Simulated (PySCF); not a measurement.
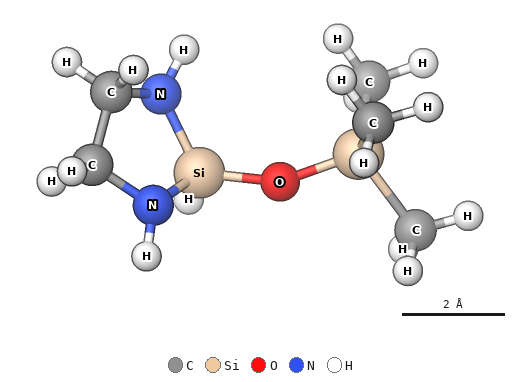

*The starting structure (ball-and-stick view, seen at a tilt).*

Geometry relaxation, with input and output: C5H16N2OSi2

C5H16N2OSi2, computed with PBE0-D3(BJ)/def2-SVP geometry optimisation, gas phase (PySCF 2.14.0).

It belongs to a series of runs on one base structure; here: H on Si replaced by OSiMe3.

### The input
```
{"job": {"xc": "PBE0", "basis": "def2-SVP", "d3": "d3bj", "grid": 1, "shake": 0.01, "kind": "geom"}, "charge": 0, "multiplicity": 1}
C     -1.992280     1.529490     0.821010
Si    -1.856730    -0.124060    -0.079410
C     -3.089200    -0.250530    -1.541620
C     -2.057040    -1.561800     1.139770
O     -0.365690    -0.233750    -0.743330
Si     1.206050    -0.588840    -0.719430
N      2.059290    -0.733070     0.771990
C      3.102850     0.271050     0.909950
C      3.408150     0.755360    -0.480130
N      2.153460     0.747930    -1.209380
H     -1.309790     1.631970     1.641960
H     -1.811250     2.378440     0.142090
H     -3.034670     1.709120     1.220460
H     -2.941910     0.569270    -2.228970
H     -2.935670    -1.187850    -2.077840
H     -4.099470    -0.198820    -1.185050
H     -1.385150    -1.489010     1.966420
H     -1.935880    -2.512810     0.657800
H     -3.092550    -1.585590     1.567000
H      1.295210    -1.839560    -1.458300
H      1.646020    -1.060350     1.628230
H      3.984490    -0.187080     1.378190
H      2.756470     1.123600     1.506460
H      4.132720     0.070480    -0.966160
H      3.859890     1.742040    -0.477950
H      2.234520     1.048990    -2.180490
```

The first line tells a small driver script what to run in PySCF; the rest is the geometry in Å.

Launched with:
```bash
OMP_NUM_THREADS=1 python <driver script> task.json out
```

### The program's output
```
step   0  E = -962.90596636  max force = 0.034033
step   1  E = -962.91650456  max force = 0.003060
step   2  E = -962.91711484  max force = 0.001568
step   3  E = -962.91770485  max force = 0.002894
step   4  E = -962.91803840  max force = 0.003260
step   5  E = -962.91830990  max force = 0.002802
step   6  E = -962.91848956  max force = 0.002320
step   7  E = -962.91877521  max force = 0.003132
step   8  E = -962.91963496  max force = 0.004296
step   9  E = -962.92027042  max force = 0.005596
step  10  E = -962.92035279  max force = 0.005664
step  11  E = -962.92122439  max force = 0.002794
step  12  E = -962.92161649  max force = 0.002680
step  13  E = -962.92194630  max force = 0.002060
step  14  E = -962.92205832  max force = 0.001093
step  15  E = -962.92208303  max force = 0.000844
step  16  E = -962.92210635  max force = 0.000615
step  17  E = -962.92211178  max force = 0.000604
step  18  E = -962.92212203  max force = 0.000602
step  19  E = -962.92212912  max force = 0.000481
step  20  E = -962.92213409  max force = 0.000280
optimisation converged
```

### Trajectory as extended XYZ (Å, eV, eV/Å), 4 of the 21 frames kept, from step=0 to step=20
```
26
Properties=species:S:1:pos:R:3:forces:R:3 step=0 energy=-26202.00595
C    -1.9923    1.5295    0.8210   -1.6954   0.1649  -0.6219
Si   -1.8567   -0.1241   -0.0794   -1.1193   0.0064   0.0952
C    -3.0892   -0.2505   -1.5416    1.1599  -0.1273   1.0566
C    -2.0570   -1.5618    1.1398   -1.7500   0.9220  -0.4239
O    -0.3657   -0.2338   -0.7433   -0.3128   0.1623  -0.2004
Si    1.2061   -0.5888   -0.7194    0.7105  -0.0909   0.3503
N     2.0593   -0.7331    0.7720   -0.0641   0.0089   0.0229
C     3.1029    0.2711    0.9100   -0.5380  -0.4783   0.3926
C     3.4082    0.7554   -0.4801    0.1312  -0.5515  -0.9610
N     2.1535    0.7479   -1.2094    0.3291   0.5784  -0.7625
H    -1.3098    1.6320    1.6420    0.6986  -0.0580   0.7847
H    -1.8113    2.3784    0.1421    0.1311  -0.1046  -0.1269
H    -3.0347    1.7091    1.2205    0.7614  -0.3025  -0.2221
H    -2.9419    0.5693   -2.2290    0.1858   0.5511  -0.4819
H    -2.9357   -1.1879   -2.0778    0.0120  -0.2926  -0.1472
H    -4.0995   -0.1988   -1.1850   -1.0197  -0.0525   0.2936
H    -1.3852   -1.4890    1.9664    0.8603   0.0905   0.8869
H    -1.9359   -2.5128    0.6578    0.3089  -0.8741  -0.5189
H    -3.0926   -1.5856    1.5670    0.4885   0.1565  -0.1853
H     1.2952   -1.8396   -1.4583    0.0486  -0.5462  -0.5421
H     1.6460   -1.0603    1.6282   -0.0048  -0.1784   0.2660
H     3.9845   -0.1871    1.3782    0.2433   0.2541   0.1314
H     2.7565    1.1236    1.5065    0.0457   0.2545   0.3595
H     4.1327    0.0705   -0.9662    0.2043   0.0144   0.1329
H     3.8599    1.7420   -0.4779    0.2458   0.5625   0.1176
H     2.2345    1.0490   -2.1805   -0.0607  -0.0696   0.3039
26
Properties=species:S:1:pos:R:3:forces:R:3 step=7 energy=-26202.35450
C    -1.7248    1.6793    0.4879    0.1544   0.0282   0.0778
Si   -1.7245   -0.0698   -0.1855   -0.0368   0.0868   0.0103
C    -3.2440   -0.3913   -1.2330    0.0235   0.0500   0.0097
C    -1.6247   -1.3084    1.2229    0.1206  -0.0667   0.0689
O    -0.3836   -0.2502   -1.1682    0.0010  -0.1611  -0.0077
Si    1.2348   -0.6114   -1.1522   -0.0650   0.0357   0.0322
N     1.8899   -1.1160    0.3742   -0.0915  -0.0161   0.0017
C     2.5465    0.0061    1.0235   -0.0199   0.0567  -0.0928
C     3.1879    0.8180   -0.1052    0.0118   0.0345   0.0002
N     2.2548    0.7815   -1.2182   -0.0185   0.0248   0.1477
H    -0.8150    1.8579    1.0888   -0.0642  -0.0251  -0.0614
H    -1.7224    2.4116   -0.3338   -0.0083   0.0025  -0.0270
H    -2.5943    1.8885    1.1294   -0.0505  -0.0351  -0.0018
H    -3.2863    0.3135   -2.0792    0.0026  -0.0335   0.0078
H    -3.2158   -1.4129   -1.6424   -0.0227  -0.0033  -0.0229
H    -4.1753   -0.2786   -0.6517    0.0826  -0.0117  -0.0082
H    -0.7209   -1.1274    1.8311   -0.0677  -0.0332  -0.0663
H    -1.5843   -2.3443    0.8439    0.0231   0.0640   0.0094
H    -2.4926   -1.2374    1.8962   -0.0508   0.0377  -0.0167
H     1.3928   -1.6075   -2.2442    0.0176   0.0109  -0.0152
H     1.4699   -1.8047    0.9858    0.0027   0.0384  -0.0100
H     3.3145   -0.3254    1.7409    0.0188  -0.0066   0.0140
H     1.8353    0.6580    1.5767    0.0330  -0.0393   0.0165
H     4.1654    0.3689   -0.3676    0.0514  -0.0355   0.0037
H     3.3859    1.8503    0.2366   -0.0244  -0.0275  -0.0120
H     2.5486    1.2571   -2.0589   -0.0226   0.0246  -0.0580
26
Properties=species:S:1:pos:R:3:forces:R:3 step=13 energy=-26202.44079
C    -1.9081    1.8579   -0.1809    0.0090  -0.0071  -0.0224
Si   -1.6619    0.0045   -0.2917   -0.0386  -0.0267  -0.0321
C    -3.1953   -0.8476   -0.9422   -0.0143   0.0162  -0.0127
C    -1.1950   -0.6881    1.3874   -0.0190   0.0113   0.0155
O    -0.4404   -0.3043   -1.4063    0.0298  -0.0123   0.1059
Si    1.2103   -0.2199   -1.3230    0.0175  -0.0147  -0.0404
N     2.0424   -1.3761   -0.3432    0.0111   0.0226  -0.0458
C     2.6029   -0.7801    0.8540   -0.0197   0.0014   0.0063
C     2.8622    0.6911    0.5158    0.0031   0.0021   0.0011
N     1.7708    1.1075   -0.3491   -0.0289  -0.0194  -0.0025
H    -0.9716    2.3318    0.1527   -0.0079   0.0086   0.0067
H    -2.1763    2.2767   -1.1637    0.0050   0.0061   0.0033
H    -2.7064    2.1200    0.5311    0.0072   0.0045   0.0100
H    -3.4479   -0.4804   -1.9492   -0.0011  -0.0020   0.0003
H    -3.0410   -1.9357   -1.0093    0.0048  -0.0023  -0.0008
H    -4.0614   -0.6658   -0.2858    0.0037  -0.0024  -0.0016
H    -0.2915   -0.1951    1.7775    0.0050   0.0044  -0.0116
H    -1.0032   -1.7714    1.3357    0.0161   0.0088  -0.0075
H    -2.0098   -0.5214    2.1107    0.0046  -0.0153   0.0040
H     1.6229   -0.2492   -2.7519    0.0012   0.0097  -0.0001
H     1.8988   -2.3763   -0.3362   -0.0174   0.0041   0.0083
H     3.5444   -1.2701    1.1548    0.0093   0.0037  -0.0042
H     1.9139   -0.8445    1.7209   -0.0023   0.0039   0.0108
H     3.8504    0.7831    0.0204    0.0057  -0.0025   0.0101
H     2.9034    1.2920    1.4403   -0.0024   0.0003   0.0038
H     1.8054    2.0666   -0.6710    0.0185  -0.0027  -0.0044
26
Properties=species:S:1:pos:R:3:forces:R:3 step=20 energy=-26202.44590
C    -1.9315    1.8700   -0.2169   -0.0105  -0.0134  -0.0028
Si   -1.6612    0.0176   -0.3007   -0.0144   0.0013   0.0082
C    -3.1725   -0.8592   -0.9698    0.0020   0.0021  -0.0059
C    -1.2015   -0.6412    1.3944   -0.0112   0.0026  -0.0039
O    -0.4137   -0.2929   -1.3814   -0.0008  -0.0010  -0.0110
Si    1.2342   -0.1676   -1.3222    0.0129  -0.0003   0.0022
N     2.0960   -1.3725   -0.4298    0.0014   0.0010   0.0011
C     2.5952   -0.8514    0.8299    0.0047  -0.0060  -0.0018
C     2.8430    0.6421    0.6030   -0.0021   0.0044  -0.0010
N     1.7747    1.1052   -0.2678    0.0008  -0.0011  -0.0015
H    -1.0099    2.3618    0.1312    0.0041   0.0031   0.0003
H    -2.1900    2.2782   -1.2065    0.0052   0.0034   0.0006
H    -2.7446    2.1262    0.4810    0.0036   0.0056   0.0010
H    -3.4141   -0.5009   -1.9827   -0.0002   0.0003   0.0006
H    -3.0018   -1.9455   -1.0289    0.0026   0.0010   0.0017
H    -4.0509   -0.6863   -0.3279   -0.0018   0.0000   0.0014
H    -0.3376   -0.0888    1.7950    0.0019   0.0008  -0.0008
H    -0.9330   -1.7082    1.3447    0.0016  -0.0025   0.0001
H    -2.0369   -0.5323    2.1045    0.0041  -0.0028   0.0021
H     1.6316   -0.0860   -2.7527   -0.0024   0.0024  -0.0005
H     1.9165   -2.3670   -0.4672   -0.0029  -0.0010   0.0028
H     3.5332   -1.3458    1.1355   -0.0002   0.0001  -0.0006
H     1.8727   -0.9840    1.6609   -0.0006  -0.0002   0.0023
H     3.8456    0.7805    0.1499   -0.0003  -0.0005   0.0011
H     2.8443    1.1765    1.5686    0.0018   0.0014   0.0007
H     1.8302    2.0768   -0.5467    0.0008  -0.0008   0.0038
```

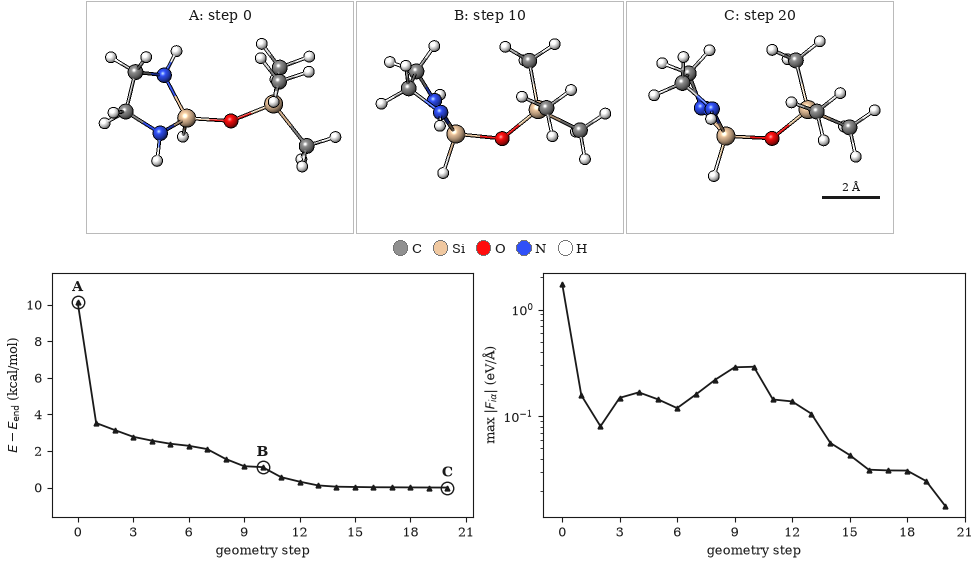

*Frames of the relaxation (ball-and-stick view, seen at a tilt) above the curves, on which the letters mark them (steps are counted from 0).*

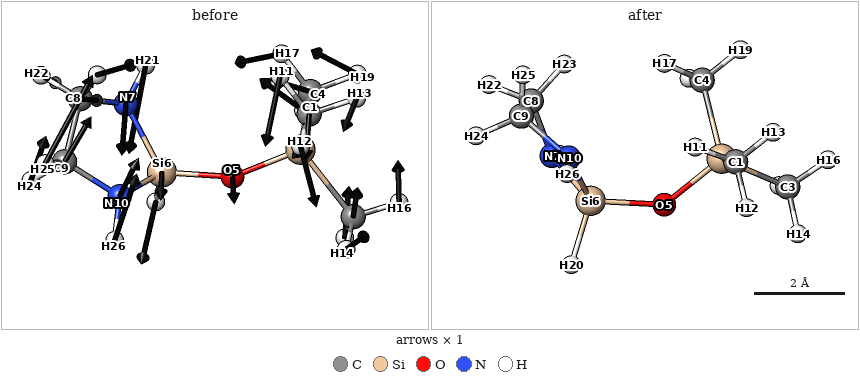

*Before (left) and after (right) the relaxation, at one scale (ball-and-stick view, seen at a tilt). The black arrows give the displacements, at true length.*

The largest move after the best rigid fit is that of H21, 2.46 Å. Largest moves by element: H 2.46 Å, N 1.36 Å, C 1.32 Å, Si 0.74 Å, O 0.64 Å. Distances before and after: Si2–C3 1.917 → 1.871 Å, Si2–O5 1.636 → 1.680 Å, O5–Si6 1.612 → 1.654 Å, Si6–H20 1.455 → 1.487 Å. Among the angles that change: Si2–O5–Si6 153.9° → 134.7°, Si2–C1–H11 113.8° → 109.6°, N7–Si6–H20 109.7° → 113.7°. After 20 geometry steps the energy has fallen by 10.1 kcal/mol. Largest force component: 1.8 eV/Å at the start, 0.014 eV/Å at the end. (Atoms are counted from 1 in the order of the input.)

### Key numbers

- outcome: converged
- total energy: −962.922134 hartree
- dipole moment: 1.40 D
- point group: C1
- hardware: 1 CPU thread, shared host
- wall time: 19 min
- peak memory: 1 GiB

Hardware: one thread of Arm Neoverse V1. The machine was shared with other jobs.
